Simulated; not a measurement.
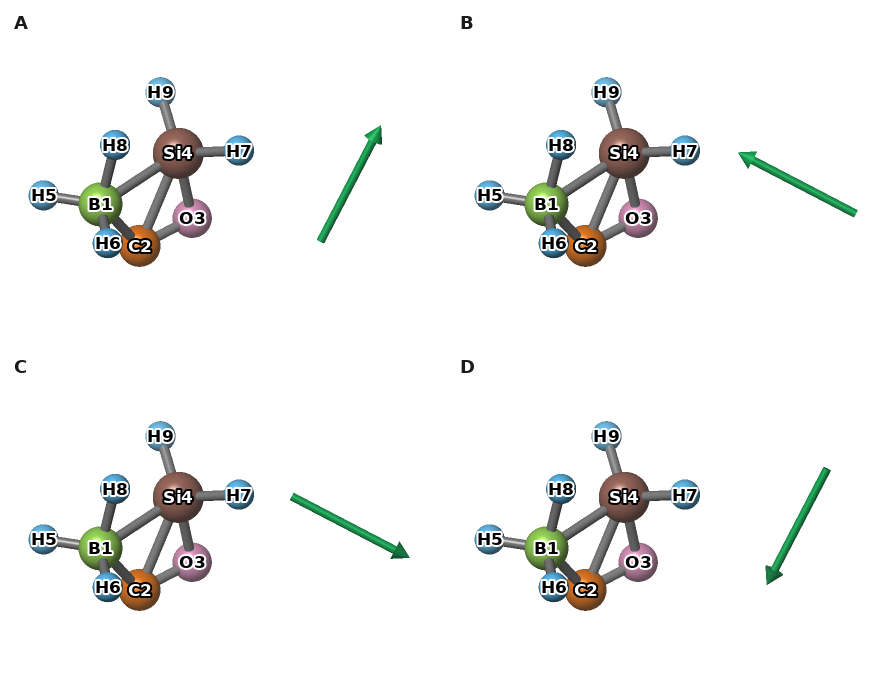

The same molecule four times, each with an arrow. The geometry was computed by an optimisation with PBE-D4/def2-SVP. No frequency run is at hand to confirm it as a minimum. Properties computed with RKS PBE-D4/def2-SVP.

Question: Which arrow points along the dipole moment, from the negative to the positive end?

Answer: A. The dipole moment is 3.15 D; it points from the side of C2 to the side of H7, H9 (the outermost atoms at the two ends).

Run time: the run behind this (9 atoms in its input) needed 24 s of wall time on 2 threads of AMD EPYC 7R43. The host was shared, and the program was a development build.
